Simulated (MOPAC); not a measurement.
## Run report: CH3F2Sn, property calculation

CH3F2Sn, multiplicity 2, computed with PM7, unrestricted, dispersion built in, COSMO solvent dmf (MOPAC 23.2.5).

The geometry comes from this level: GFN2-xTB.

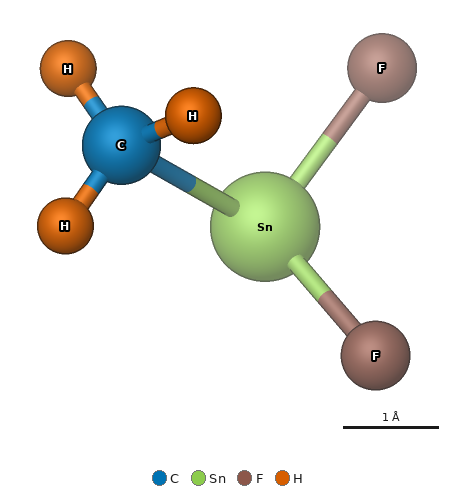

Figure 1. The structure as given in the input (ball-and-stick view, seen at a tilt). Sticks mark near contacts.

## Results in brief

- outcome: converged
- heat of formation: −102.52 kcal/mol
- basis functions: 19
- ⟨S²⟩: 1.062
- dipole moment: 5.58 D
- hardware: 1 thread of Intel Xeon @ 2.50GHz (Skylake/Cascade Lake), 64 GiB of memory available, shared host
- peak memory: 0.11 GiB

## Notes

The record of the run, not the program, notes: spin contamination. ⟨S²⟩ is 1.06 against 0.75 for a pure state: the solution is spin-contaminated. MOPAC's energies along a path are heats of formation.

## Input (job.mop)
```
PM7 BONDS EPS=37.2 1SCF PRTINT VECTORS CHARGE=0 DENSITY AUX(PRECISION=6) THREADS=1
CH3F2Sn properties

C  -0.43246 1  1.01841 1 -0.24554 1
Sn -0.14365 1 -1.26661 1  0.73358 1
F   1.76349 1 -1.07681 1  1.58155 1
F   0.13472 1 -2.40129 1 -1.00750 1
H  -1.34652 1  0.97669 1 -0.82077 1
H  -0.44765 1  1.69791 1  0.59493 1
H   0.47207 1  1.05171 1 -0.83625 1
```

## File mol.xyz
```
7
CH3F2Sn properties
C     -0.432460     1.018410    -0.245540
Sn    -0.143650    -1.266610     0.733580
F      1.763490    -1.076810     1.581550
F      0.134720    -2.401290    -1.007500
H     -1.346520     0.976690    -0.820770
H     -0.447650     1.697910     0.594930
H      0.472070     1.051710    -0.836250
```

Launch command:
```bash
obabel mol.xyz -omop -xk "PM7 BONDS EPS=37.2 1SCF PRTINT VECTORS CHARGE=0 DENSITY AUX(PRECISION=6) THREADS=1" -O job.mop
mopac job.mop
```

## What the program printed
```
MOPAC v23.2.5
PM7 CALCULATION RESULTS

 *  PM7        - The PM7 Hamiltonian to be used
 *
 *
 *
 *                 CHARGE ON SYSTEM = 0
 *
 *
 *
 *  EPS=37.2   - USE COSMO IMPLICIT SOLVATION MODEL
 *  1SCF       - DO 1 SCF AND THEN STOP
 *  THREADS=1  - MULTI-THREADING NOT USED
 *  PRTINT     - INTERATOMIC DISTANCES TO BE PRINTED
 *  AUX        - OUTPUT AUXILIARY INFORMATION
 *  VECTORS    - FINAL EIGENVECTORS TO BE PRINTED
 *  DENSITY    - FINAL DENSITY MATRIX TO BE PRINTED
 *  BONDS      - FINAL BOND-ORDER MATRIX TO BE PRINTED
PM7 BONDS EPS=37.2 1SCF PRTINT VECTORS CHARGE=0 DENSITY AUX(PRECISION=6) THREADS=1
 CH3F2Sn properties

   ATOM   CHEMICAL          X               Y               Z
  NUMBER   SYMBOL      (ANGSTROMS)     (ANGSTROMS)     (ANGSTROMS)

     1       C         -0.43246000  *   1.01841000  *  -0.24554000  *
     2      Sn         -0.14365000  *  -1.26661000  *   0.73358000  *
     3       F          1.76349000  *  -1.07681000  *   1.58155000  *
     4       F          0.13472000  *  -2.40129000  *  -1.00750000  *
     5       H         -1.34652000  *   0.97669000  *  -0.82077000  *
     6       H         -0.44765000  *   1.69791000  *   0.59493000  *
     7       H          0.47207000  *   1.05171000  *  -0.83625000  *

          CARTESIAN COORDINATES

    NO.       ATOM           X           Y           Z

     1         C         -0.4325      1.0184     -0.2455
     2        Sn         -0.1436     -1.2666      0.7336
     3         F          1.7635     -1.0768      1.5816
     4         F          0.1347     -2.4013     -1.0075
     5         H         -1.3465      0.9767     -0.8208
     6         H         -0.4476      1.6979      0.5949
     7         H          0.4721      1.0517     -0.8363

           Empirical Formula: C H3 Sn F2  =     7 atoms

      MOLECULAR POINT GROUP   :   Cs

          UHF CALCULATION, NO. OF ALPHA ELECTRONS =   13
                           NO. OF BETA  ELECTRONS =   12

            INTERATOMIC DISTANCES

                  C  1      Sn  2       F  3       F  4       H  5       H  6
 ------------------------------------------------------------------------------
     C    1   0.000000
    Sn    2   2.502679   0.000000
     F    3   3.542655   2.095772   0.000000
     F    4   3.549172   2.096747   3.333214   0.000000
     H    5   1.080803   2.982498   4.433979   3.693195   0.000000
     H    6   1.080898   2.983290   3.682612   4.439637   1.825468   0.000000
     H    7   1.080843   2.866720   3.470464   3.473664   1.820203   1.819817

                  H  7
 ------------------
     H    7   0.000000

 -------------------------------------------------------------------------------
 PM7 BONDS EPS=37.2 1SCF PRTINT VECTORS CHARGE=0 DENSITY AUX(PRECISION=6) THREADS=1
 CH3F2Sn properties

     1SCF WAS SPECIFIED, SO BFGS WAS NOT USED
     SCF FIELD WAS ACHIEVED

                              PM7 CALCULATION

          FINAL HEAT OF FORMATION =       -102.51686 KCAL/MOL =    -428.93056 KJ/MOL
          VAN DER WAALS AREA      =        123.43 SQUARE ANGSTROMS

          DIELECTRIC ENERGY       =         -0.67828 EV
          COSMO AREA              =        123.43 SQUARE ANGSTROMS
          COSMO VOLUME            =        113.34 CUBIC ANGSTROMS

          IONIZATION POTENTIAL    =         10.629812 EV
          ALPHA SOMO LUMO (EV)    =        -11.118  0.663
          BETA  SOMO LUMO (EV)    =        -10.630 -0.526
          NO. OF ALPHA ELECTRONS  =         13
          NO. OF BETA  ELECTRONS  =         12
          MOLECULAR WEIGHT        =        171.7215         POINT GROUP:  Cs

          MOLECULAR DIMENSIONS (Angstroms)

            Atom       Atom       Distance
            H     6    F     4     4.43964
            H     5    F     3     4.19470
            H     7   Sn     2     2.20277

          SCF CALCULATIONS        =          2

          WALL-CLOCK TIME         =      0.016 SECONDS
          COMPUTATION TIME        =      0.016 SECONDS

   ATOM   CHEMICAL          X               Y               Z
  NUMBER   SYMBOL      (ANGSTROMS)     (ANGSTROMS)     (ANGSTROMS)

     1       C         -0.43246000  *   1.01841000  *  -0.24554000  *
     2      Sn         -0.14365000  *  -1.26661000  *   0.73358000  *
     3       F          1.76349000  *  -1.07681000  *   1.58155000  *
     4       F          0.13472000  *  -2.40129000  *  -1.00750000  *
     5       H         -1.34652000  *   0.97669000  *  -0.82077000  *
     6       H         -0.44765000  *   1.69791000  *   0.59493000  *
     7       H          0.47207000  *   1.05171000  *  -0.83625000  *

                             CARTESIAN COORDINATES

   1    C       -0.432460000     1.018410000    -0.245540000
   2   Sn       -0.143650000    -1.266610000     0.733580000
   3    F        1.763490000    -1.076810000     1.581550000
   4    F        0.134720000    -2.401290000    -1.007500000
   5    H       -1.346520000     0.976690000    -0.820770000
   6    H       -0.447650000     1.697910000     0.594930000
   7    H        0.472070000     1.051710000    -0.836250000

            INTERATOMIC DISTANCES

                  C  1      Sn  2       F  3       F  4       H  5       H  6
 ------------------------------------------------------------------------------
     C    1   0.000000
    Sn    2   2.502679   0.000000
     F    3   3.542655   2.095772   0.000000
     F    4   3.549172   2.096747   3.333214   0.000000
     H    5   1.080803   2.982498   4.433979   3.693195   0.000000
     H    6   1.080898   2.983290   3.682612   4.439637   1.825468   0.000000
     H    7   1.080843   2.866720   3.470464   3.473664   1.820203   1.819817

                  H  7
 ------------------
     H    7   0.000000

           Empirical Formula: C H3 Sn F2  =     7 atoms

      MOLECULAR POINT GROUP   :   Cs

          ALPHA EIGENVECTORS

   Root No.       5         6         7         8         9        10        11        12

                 2 a"      4 a'      3 a"      5 a'      4 a"      6 a'      5 a"      7 a'

               -14.281   -14.274   -13.883   -13.838   -13.831   -13.684   -13.330   -11.496

  S   C    1    0.0009   -0.0393   -0.0005    0.0064    0.0013    0.0112    0.0000    0.0280
  Px  C    1   -0.2097   -0.0792   -0.0491   -0.4055   -0.3381    0.3167    0.1526    0.1481
  Py  C    1   -0.1691   -0.0704   -0.0579    0.1431   -0.1814   -0.0164    0.1252    0.0818
  Pz  C    1   -0.3370    0.0714   -0.1129    0.3039   -0.3516   -0.1916    0.2459   -0.1354
  S  Sn    2    0.0007   -0.0999    0.0026   -0.0952   -0.0141   -0.3500    0.0033    0.4539
  Px Sn    2   -0.1407   -0.1531    0.0042   -0.0002    0.0018   -0.0495   -0.1276   -0.4661
  Py Sn    2   -0.1217    0.2610    0.0049    0.0045   -0.0005    0.0439   -0.1060   -0.3601
  Pz Sn    2   -0.2285   -0.0455    0.0043    0.0005    0.0003    0.0081   -0.2047    0.4771
  S   F    3    0.0372    0.0300   -0.0014    0.0088    0.0011    0.0356    0.0309    0.0016
  Px  F    3    0.4840    0.1989   -0.1806    0.3248   -0.0997    0.5302    0.3710    0.0931
  Py  F    3   -0.2205    0.6189   -0.4621   -0.1798    0.4021   -0.1641    0.2277    0.1244
  Pz  F    3   -0.1366    0.1275    0.4971   -0.4073    0.1625    0.0799    0.4269   -0.2192
  S   F    4   -0.0382    0.0283    0.0009    0.0093    0.0012    0.0355   -0.0317    0.0015
  Px  F    4   -0.4223   -0.2467    0.2591    0.4117    0.5124    0.2943    0.2189    0.1675
  Py  F    4    0.2437    0.2712    0.5536    0.1138   -0.1885   -0.3705    0.2596    0.1830
  Pz  F    4    0.2222   -0.5426   -0.3176   -0.1511    0.1812   -0.3077    0.5171   -0.1047
  S   H    5    0.2600    0.0049    0.0744    0.1310    0.3463   -0.1133   -0.1923   -0.0340
  S   H    6   -0.2607   -0.0089   -0.0892    0.2436   -0.2744   -0.1123    0.1946   -0.0338
  S   H    7    0.0030   -0.0953    0.0133   -0.3577   -0.0687    0.2733   -0.0020    0.1573

   Root No.      13        14        15        16        17        18        19

                 8 a'      9 a'     10 a'      6 a"     11 a'      7 a"     12 a'

               -11.118     0.663     0.863     1.390     6.157     6.186     6.898

  S   C    1   -0.0363   -0.2199   -0.0702   -0.0017   -0.0062    0.0009    0.6434
  Px  C    1    0.0332   -0.0317   -0.0374   -0.0155   -0.5523    0.3456   -0.0123
  Py  C    1   -0.4289    0.7135    0.2563   -0.0066    0.1271    0.2526    0.1599
  Pz  C    1    0.1983   -0.3429   -0.1067   -0.0267    0.3225    0.4923   -0.0743
  S  Sn    2    0.4858    0.0076    0.6321    0.0036    0.0041   -0.0002   -0.0196
  Px Sn    2   -0.2990   -0.2635    0.5017    0.4451    0.0059   -0.0116    0.0015
  Py Sn    2    0.5682    0.4736   -0.1447    0.3626   -0.0005   -0.0091   -0.0120
  Pz Sn    2   -0.1021   -0.0830   -0.2474    0.7053   -0.0049   -0.0178    0.0051
  S   F    3   -0.0011    0.0247   -0.0747   -0.0766   -0.0006    0.0018    0.0011
  Px  F    3    0.0796   -0.0828    0.2442    0.2695    0.0012   -0.0049   -0.0025
  Py  F    3   -0.1919   -0.0517    0.0450    0.0022    0.0000    0.0000    0.0014
  Pz  F    3    0.0203   -0.0418    0.1508    0.0789    0.0013   -0.0014   -0.0018
  S   F    4   -0.0010    0.0238   -0.0753    0.0760   -0.0008   -0.0017    0.0010
  Px  F    4    0.1006    0.0095   -0.0036   -0.0797   -0.0002    0.0015   -0.0005
  Py  F    4   -0.1747    0.0208   -0.1589    0.1508   -0.0015   -0.0026    0.0030
  Pz  F    4    0.0543    0.1007   -0.2468    0.2211   -0.0016   -0.0038    0.0013
  S   H    5   -0.1026   -0.0079    0.0075    0.0412   -0.2818    0.5480   -0.4337
  S   H    6   -0.1016   -0.0071    0.0078   -0.0416   -0.3286   -0.5222   -0.4326
  S   H    7   -0.0873   -0.0029   -0.0364   -0.0001    0.6223   -0.0276   -0.4232

           BETA EIGENVECTORS

   Root No.       5         6         7         8         9        10        11        12

                 2 a"      4 a'      7 ????    8 ????    9 ????    5 a'      3 a"      6 a'

               -14.252   -14.008   -13.880   -13.874   -13.814   -13.634   -13.318   -10.630

  S   C    1   -0.0000   -0.0172    0.0039   -0.0009   -0.0004    0.0065   -0.0000   -0.1028
  Px  C    1    0.2848    0.1383    0.4055   -0.3218    0.0213    0.1989    0.1114   -0.0275
  Py  C    1    0.2347   -0.1035   -0.1094   -0.1480    0.0250    0.0167    0.0920    0.7818
  Pz  C    1    0.4612   -0.0418   -0.3336   -0.2593    0.0556   -0.1349    0.1811   -0.3811
  S  Sn    2   -0.0019   -0.0459   -0.0537    0.0180    0.0014   -0.2537    0.0032   -0.2253
  Px Sn    2    0.1082   -0.0520   -0.0319    0.0503    0.0003   -0.0852   -0.1202    0.0854
  Py Sn    2    0.0898    0.1338   -0.0014    0.0315    0.0021    0.0368   -0.1000   -0.3186
  Pz Sn    2    0.1764   -0.0358    0.0441    0.0524   -0.0023    0.0349   -0.1944    0.1086
  S   F    3   -0.0295    0.0122    0.0064   -0.0127   -0.0001    0.0325    0.0315    0.0043
  Px  F    3   -0.3839    0.0959   -0.1622   -0.3158   -0.0839    0.6013    0.4135   -0.0804
  Py  F    3    0.1637    0.6843   -0.0123    0.2632   -0.5824   -0.1492    0.2301    0.0905
  Pz  F    3    0.0924   -0.0507    0.5825    0.2685    0.3508   -0.1497    0.4379   -0.0563
  S   F    4    0.0302    0.0121    0.0109    0.0070   -0.0002    0.0324   -0.0324    0.0042
  Px  F    4    0.3206   -0.1701   -0.2346    0.6534    0.0996    0.5066    0.2033   -0.0340
  Py  F    4   -0.2095    0.4425   -0.2988    0.0143    0.6167   -0.2412    0.2801    0.1273
  Pz  F    4   -0.1778   -0.4697   -0.0109   -0.0022   -0.3653   -0.3271    0.5559    0.0159
  S   H    5   -0.3421   -0.0705   -0.1106    0.2883   -0.0338   -0.0638   -0.1359    0.0879
  S   H    6    0.3469   -0.0765   -0.2305   -0.2016    0.0405   -0.0639    0.1379    0.0876
  S   H    7   -0.0046    0.0869    0.3616   -0.0922   -0.0083    0.1716   -0.0021    0.1003

   Root No.      13        14        15        16        17        18        19

                 7 a'      8 a'      4 a"      9 a'     10 a'      5 a"     11 a'

                -0.526     2.670     2.683     2.853     6.052     6.079     6.808

  S   C    1   -0.0830   -0.1361   -0.0131   -0.0936   -0.0059    0.0008    0.6296
  Px  C    1   -0.0084   -0.0021   -0.0126   -0.0407   -0.5394    0.3395   -0.0130
  Py  C    1    0.2288    0.2648    0.0157    0.1697    0.1250    0.2469    0.1823
  Pz  C    1   -0.1111   -0.1302   -0.0325   -0.0608    0.3167    0.4809   -0.0852
  S  Sn    2    0.9026   -0.0497   -0.0040    0.0362    0.0005   -0.0000   -0.0208
  Px Sn    2   -0.1133   -0.5527    0.4016    0.6531    0.0120   -0.0144    0.0082
  Py Sn    2   -0.0394    0.7143    0.4384    0.3616    0.0020   -0.0112   -0.0085
  Pz Sn    2    0.0902   -0.1320    0.7151   -0.5922   -0.0104   -0.0214   -0.0010
  S   F    3   -0.0478    0.0523   -0.0694   -0.0405   -0.0008    0.0022    0.0008
  Px  F    3    0.1931   -0.1474    0.2229    0.0948    0.0014   -0.0058   -0.0022
  Py  F    3    0.0240   -0.0736   -0.0069   -0.0117   -0.0001    0.0000    0.0013
  Pz  F    3    0.0695   -0.0734    0.0567    0.1077    0.0019   -0.0016   -0.0011
  S   F    4   -0.0479    0.0380    0.0782   -0.0400   -0.0010   -0.0021    0.0008
  Px  F    4    0.0389    0.0216   -0.0730   -0.0281   -0.0005    0.0019   -0.0008
  Py  F    4   -0.1020    0.0272    0.1345   -0.1105   -0.0021   -0.0031    0.0024
  Pz  F    4   -0.1765    0.1356    0.2066   -0.0858   -0.0019   -0.0046    0.0011
  S   H    5   -0.0180   -0.0372    0.0383    0.0049   -0.2851    0.5572   -0.4366
  S   H    6   -0.0178   -0.0287   -0.0451    0.0046   -0.3353   -0.5294   -0.4355
  S   H    7   -0.0135   -0.0150   -0.0012   -0.0587    0.6318   -0.0296   -0.4268

              NET ATOMIC CHARGES AND DIPOLE CONTRIBUTIONS

  ATOM NO.   TYPE          CHARGE      No. of ELECS.   s-Pop       p-Pop
    1          C          -0.470525        4.4705     1.10198     3.36854
    2         Sn           1.311148        2.6889     0.78112     1.90773
    3          F          -0.652999        7.6530     1.97645     5.67655
    4          F          -0.652473        7.6525     1.97652     5.67595
    5          H           0.155192        0.8448     0.84481
    6          H           0.155098        0.8449     0.84490
    7          H           0.154559        0.8454     0.84544
 DIPOLE           X         Y         Z       TOTAL
 POINT-CHG.    -6.867     3.398     2.582     8.086
 HYBRID         2.082    -1.271    -0.657     2.526
 SUM           -4.786     2.128     1.926     5.580

                     DENSITY MATRIX IS

               S  C  1   PX  C  1   PY  C  1   PZ  C  1    S Sn  2   PX Sn  2
 ------------------------------------------------------------------------------
  S  C    1   1.101982
 PX  C    1  -0.005658   1.164494
 PY  C    1   0.029473   0.012480   1.058455
 PZ  C    1  -0.011450  -0.005892   0.046227   1.145593
  S Sn    2   0.143244   0.034900  -0.360576   0.161509   0.781120
 PX Sn    2  -0.046207   0.065628   0.120172  -0.049049  -0.263748   0.573964
 PY Sn    2   0.241338   0.044162  -0.538627   0.289335   0.145777   0.014062
 PZ Sn    2  -0.093721  -0.010402   0.241999  -0.031686   0.090934  -0.175212
  S  F    3  -0.002677  -0.008088   0.004920  -0.006086   0.094256   0.155966
 PX  F    3   0.010180   0.023711  -0.023299   0.024136  -0.338887  -0.475415
 PY  F    3  -0.019191  -0.000456   0.040979  -0.020517  -0.052889  -0.064731
 PZ  F    3   0.010039   0.013804  -0.023159   0.010614  -0.165413  -0.247581
  S  F    4  -0.002598  -0.001492   0.010123   0.004435   0.094077   0.020528
 PX  F    4   0.005091  -0.004361  -0.015654   0.002240  -0.030880   0.103900
 PY  F    4  -0.023180  -0.006497   0.060652  -0.011563   0.197806   0.039564
 PZ  F    4   0.002126  -0.003684   0.010805   0.019019   0.324448   0.079885
  S  H    5   0.542749  -0.697890  -0.039114  -0.432181  -0.006632  -0.041673
  S  H    6   0.542703  -0.014266   0.509214   0.644919  -0.006605   0.006443
  S  H    7   0.536723   0.689295   0.030139  -0.452773   0.016634   0.038684

              PY Sn  2   PZ Sn  2    S  F  3   PX  F  3   PY  F  3   PZ  F  3
 ------------------------------------------------------------------------------
 PY Sn    2   0.788014
 PZ Sn    2  -0.254029   0.545754
  S  F    3   0.011184   0.074531   1.976453
 PX  F    3  -0.042410  -0.276872   0.077202   1.743165
 PY  F    3   0.090958  -0.008656   0.008846  -0.028691   1.989124
 PZ  F    3   0.004291  -0.014540   0.033804  -0.108637  -0.014526   1.944258
  S  F    4  -0.098597  -0.140605  -0.000859   0.001090   0.008460   0.012355
 PX  F    4   0.052192   0.091100  -0.012095   0.037777   0.000658   0.013279
 PY  F    4  -0.129976  -0.292958  -0.002254   0.004036   0.011949   0.026287
 PZ  F    4  -0.326985  -0.373634  -0.008628   0.025113   0.030428   0.043722
  S  H    5  -0.000011  -0.036485   0.006090  -0.019984  -0.001674  -0.007617
  S  H    6   0.038457   0.039518  -0.002307   0.010710  -0.001339   0.001252
  S  H    7   0.017821  -0.033599  -0.003222   0.010955   0.001228   0.008249

               S  F  4   PX  F  4   PY  F  4   PZ  F  4    S  H  5    S  H  6
 ------------------------------------------------------------------------------
  S  F    4   1.976523
 PX  F    4   0.011195   1.985427
 PY  F    4  -0.044798   0.021370   1.910094
 PZ  F    4  -0.071006   0.032415  -0.133655   1.780428
  S  H    5  -0.002246   0.005139  -0.005771  -0.007364   0.844808
  S  H    6   0.006087  -0.004047   0.011359   0.017801   0.017193   0.844902
  S  H    7  -0.003238  -0.000995  -0.008558  -0.010850   0.017051   0.017164

               S  H  7
 ------------------
  S  H    7   0.845441

          ATOMIC ORBITAL ELECTRON POPULATIONS

     Atom    s        px        py        pz
    1  C   1.10198   1.16449   1.05846   1.14559
    2 Sn   0.78112   0.57396   0.78801   0.54575
    3  F   1.97645   1.74317   1.98912   1.94426
    4  F   1.97652   1.98543   1.91009   1.78043
    5  H   0.84481
    6  H   0.84490
    7  H   0.84544

                    (SZ)    =    0.500000
                    (S**2)  =    1.062135

          ATOMIC ORBITAL SPIN POPULATIONS

    Atom   Total    s     px     py     pz
         Atomic
    1  C -0.5830 -0.036 -0.019 -0.419 -0.109
    2 Sn  1.5859  0.419  0.387  0.458  0.322
    3  F -0.0262 -0.001 -0.021  0.001 -0.006
    4  F -0.0262 -0.001  0.002 -0.007 -0.020
    5  H  0.0160  0.016
    6  H  0.0160  0.016
    7  H  0.0176  0.018

          BONDING CONTRIBUTION OF EACH ALPHA M.O.

  0.0566  0.0538  0.9746  0.3490  0.5435  0.1996  0.0335  0.4882  0.4637  0.5224
  0.4785  0.0945  0.6418 -0.7248 -0.6699 -0.5668 -0.9837 -0.9823 -0.9723

          BONDING CONTRIBUTION OF EACH BETA  M.O.

  0.0546  0.0513  1.0152  0.5859  0.7009  0.1052  0.4846  0.3390  0.0164  0.3339
  0.3771  0.6317 -0.5137 -0.5356 -0.4595 -0.2857 -0.9725 -0.9731 -0.9559

            (VALENCIES)   BOND ORDERS

     1  C     (3.931)     5  H 0.970     6  H 0.970     7  H 0.969     2 Sn 0.704

     2 Sn     (3.130)     1  C 0.704     4  F 0.563     3  F 0.562

     3  F     (0.584)     2 Sn 0.562

     4  F     (0.585)     2 Sn 0.563

     5  H     (0.976)     1  C 0.970

     6  H     (0.976)     1  C 0.970

     7  H     (0.976)     1  C 0.969

 *                    *
 * JOB ENDED NORMALLY *
 *                    *

 TOTAL JOB TIME:             0.03 SECONDS

 == MOPAC DONE ==
```
